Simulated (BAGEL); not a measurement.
**HF/STO-3G (density fitting with qzvpp-jkfit) run of CH3BF2S (methylthiodifluoroborane)**

Aim: the vertical singlet–triplet gap of CH3BF2S (methylthiodifluoroborane) at HF/STO-3G (density fitting with qzvpp-jkfit), from 2 runs. 

The results are computed with BAGEL 1.2.2.

1 further run of the same task is left out (set aside as unsound or not needed). Runs told in other sessions of the task aren't counted.

### 1 Starting point

The species is CH3BF2S (8 atoms), meant as a singlet with charge 0. SMILES: `CSB(F)F`. The shape is that of a PBE0-D4/def2-TZVP optimisation.

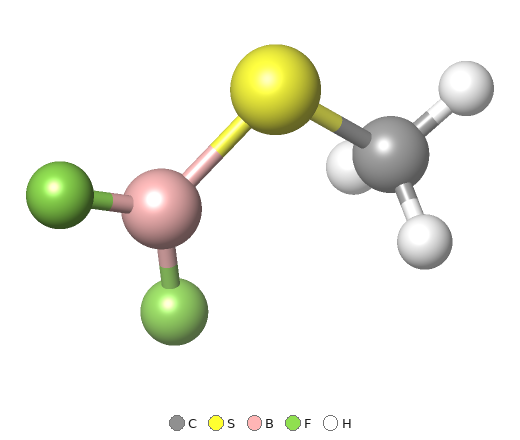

Viewed from a chosen angle; carbon grey, sulfur yellow, boron pink, fluorine green, hydrogen white.

### 2 The energy at HF/STO-3G (density fitting with qzvpp-jkfit)

The input, hf.json:

```json
{ "bagel" : [

{
  "title" : "molecule",
  "basis" : "sto-3g",
  "df_basis" : "qzvpp-jkfit",
  "angstrom" : true,
  "geometry" : [
    { "atom" : "C", "xyz" : [      -0.803300,       0.136900,       0.921900 ] },
    { "atom" : "S", "xyz" : [       0.719300,      -0.779600,       0.569900 ] },
    { "atom" : "B", "xyz" : [       1.068100,      -0.245300,      -1.103500 ] },
    { "atom" : "F", "xyz" : [       2.133800,      -0.711800,      -1.727700 ] },
    { "atom" : "F", "xyz" : [       0.295400,       0.609600,      -1.753200 ] },
    { "atom" : "H", "xyz" : [      -0.637500,       1.209000,       0.840300 ] },
    { "atom" : "H", "xyz" : [      -1.080700,      -0.107300,       1.946100 ] },
    { "atom" : "H", "xyz" : [      -1.603000,      -0.168600,       0.250500 ] }
  ]
},

{
  "title" : "hf",
  "charge" : 0
},

{
  "title" : "print",
  "file" : "orbitals.molden",
  "orbitals" : true
}

]}
```

The run is started by

```sh
$ BAGEL_NUM_THREADS=1 BAGEL hf.json > hf.out
```

What it wrote:

```text
* using 1 threads per process

  ===============================================================
  ===============================================================

  *** Geometry ***

  { "atom" : "C", "xyz" : [     -1.518017,      0.258704,      1.742139 ] },
  { "atom" : "S", "xyz" : [      1.359280,     -1.473230,      1.076955 ] },
  { "atom" : "B", "xyz" : [      2.018416,     -0.463550,     -2.085313 ] },
  { "atom" : "F", "xyz" : [      4.032298,     -1.345107,     -3.264880 ] },
  { "atom" : "F", "xyz" : [      0.558225,      1.151977,     -3.313068 ] },
  { "atom" : "H", "xyz" : [     -1.204700,      2.284679,      1.587937 ] },
  { "atom" : "H", "xyz" : [     -2.042227,     -0.202768,      3.677596 ] },
  { "atom" : "H", "xyz" : [     -3.029231,     -0.318608,      0.473376 ] },

  Number of auxiliary basis functions:      486

  Since a DF basis is specified, we compute 2- and 3-index integrals:
    o Being stored without compression. Storage requirement is 0.004 GB

  Number of basis functions:       32
  Number of electrons      :       48

    * METHOD: MOLECULE                             0.14

  *** RHF ***

  === Nuclear Repulsion ===
   215.6601556498

      * DIIS with orbital gradients will be used.

  === RHF iteration (sto-3g) ===
      0       -652.82183390          0.01845219           0.02
      1       -652.92668787          0.00472721           0.02
      2       -652.93325646          0.00080415           0.02
      3       -652.93361168          0.00009585           0.02
      4       -652.93361673          0.00002789           0.02
      5       -652.93361716          0.00000621           0.02
      6       -652.93361718          0.00000181           0.02
      7       -652.93361719          0.00000042           0.02
      8       -652.93361719          0.00000007           0.02
      9       -652.93361719          0.00000002           0.02
     10       -652.93361719          0.00000001           0.02
    * SCF iteration converged.

    * Permanent dipole moment:
           (    0.339080,    -0.171913,    -0.148604) a.u.

    * METHOD: HF                                   0.27

    * METHOD: PRINT                                0.00

  ===============================================================
```

Wall time 0.54 s (1 thread of Arm Neoverse V2, shared host).

### 3 The triplet

The input, job.json:

```json
{ "bagel": [

{
  "title": "molecule",
  "basis": "sto-3g",
  "df_basis": "qzvpp-jkfit",
  "angstrom": true,
  "geometry": [
    { "atom": "C", "xyz": [   -0.803300,    0.136900,    0.921900 ] },
    { "atom": "S", "xyz": [    0.719300,   -0.779600,    0.569900 ] },
    { "atom": "B", "xyz": [    1.068100,   -0.245300,   -1.103500 ] },
    { "atom": "F", "xyz": [    2.133800,   -0.711800,   -1.727700 ] },
    { "atom": "F", "xyz": [    0.295400,    0.609600,   -1.753200 ] },
    { "atom": "H", "xyz": [   -0.637500,    1.209000,    0.840300 ] },
    { "atom": "H", "xyz": [   -1.080700,   -0.107300,    1.946100 ] },
    { "atom": "H", "xyz": [   -1.603000,   -0.168600,    0.250500 ] }
  ]
},
{
  "title": "uhf",
  "nopen": 2
},
{
  "title": "print",
  "file": "orbitals.molden",
  "orbitals": true
}

]}
```

The run is started by

```sh
$ BAGEL_NUM_THREADS=1 BAGEL job.json > job.out
```

What it wrote:

```text
* using 1 threads per process

  ===============================================================
  ===============================================================

  *** Geometry ***

  { "atom" : "C", "xyz" : [     -1.518017,      0.258704,      1.742139 ] },
  { "atom" : "S", "xyz" : [      1.359280,     -1.473230,      1.076955 ] },
  { "atom" : "B", "xyz" : [      2.018416,     -0.463550,     -2.085313 ] },
  { "atom" : "F", "xyz" : [      4.032298,     -1.345107,     -3.264880 ] },
  { "atom" : "F", "xyz" : [      0.558225,      1.151977,     -3.313068 ] },
  { "atom" : "H", "xyz" : [     -1.204700,      2.284679,      1.587937 ] },
  { "atom" : "H", "xyz" : [     -2.042227,     -0.202768,      3.677596 ] },
  { "atom" : "H", "xyz" : [     -3.029231,     -0.318608,      0.473376 ] },

  Number of auxiliary basis functions:      486

  Since a DF basis is specified, we compute 2- and 3-index integrals:
    o Being stored without compression. Storage requirement is 0.004 GB

  Number of basis functions:       32
  Number of electrons      :       48

    * METHOD: MOLECULE                             0.14

  *** Open-shell HF ***

  === Nuclear Repulsion ===
   215.6601556498

      * DIIS with orbital gradients will be used.

  === UHF iteration (sto-3g) ===
      0       -652.57365127          0.03035406           0.04
      1       -652.67702344          0.00662521           0.04
      2       -652.68257794          0.00185825           0.04
      3       -652.68325985          0.00061883           0.04
      4       -652.68340549          0.00014763           0.04
      5       -652.68343859          0.00006436           0.04
      6       -652.68345155          0.00001874           0.04
      7       -652.68345446          0.00000504           0.04
      8       -652.68345529          0.00000105           0.04
      9       -652.68345549          0.00000062           0.04
     10       -652.68345560          0.00000037           0.04
     11       -652.68345565          0.00000019           0.04
     12       -652.68345565          0.00000011           0.04
     13       -652.68345565          0.00000007           0.04
     14       -652.68345565          0.00000005           0.04
     15       -652.68345565          0.00000003           0.04
     16       -652.68345565          0.00000001           0.04
    * SCF iteration converged.

    * S^2 (UHF) is 2.0113

    * Permanent dipole moment:
           (    1.068381,     0.272641,    -2.205869) a.u.

    * METHOD: UHF                                  0.70

    * METHOD: PRINT                                0.00

  ===============================================================
```

Wall time 0.97 s (1 thread of Arm Neoverse V2, shared host).

### 4 Outcome

Level: HF/STO-3G (density fitting with qzvpp-jkfit).

| quantity | value |
| --- | --- |
| singlet: total energy | -652.93362 Eh |
| singlet: dipole moment | 1.04 D |
| singlet: HOMO energy | -7.50 eV |
| singlet: LUMO energy | 8.79 eV |
| singlet: HOMO–LUMO gap | 16.29 eV |
| triplet: total energy | -652.68346 Eh |
| triplet: dipole moment | 6.27 D |
| triplet: ⟨S²⟩ | 2.011 |
| vertical energy of the triplet above the singlet | 6.807 eV |

What this shows: At this shape the triplet lies 6.81 eV (157 kcal/mol) above the singlet. In a minimal basis such a difference can be off by several eV, whatever the method.
